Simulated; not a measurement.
# Amorphous Si₀.₄₀C₀.₆₀: distribution of bond angles

Amorphous Si₀.₄₀C₀.₆₀ at 2.94 g/cm³. The cell comes from a melt at 4500 K, run with the potential of Erhart and Albe (2005) and cooled to 700 K at 100 K/ps. After that cell and atoms were relaxed with PBEsol, which took the density from 2.88 to 2.94 g/cm³.

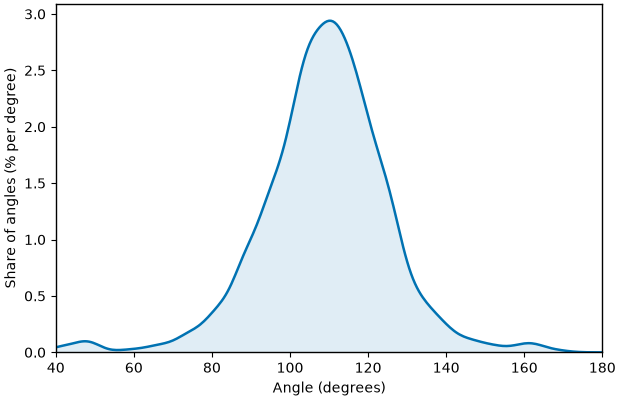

The bond angles average 108.9° with a standard deviation of 16.4°; 76 % of the atoms have four neighbours, 18 % three and 6 % five. The curve is smoothed by 3°.

Values given without a source come from calculations.

The run (cell relaxation, PBEsol, Si81C121, 202 atoms, k-mesh 1×1×1, cutoff 420 eV) took 19 min on 8 threads of Arm Neoverse V2, shared host.
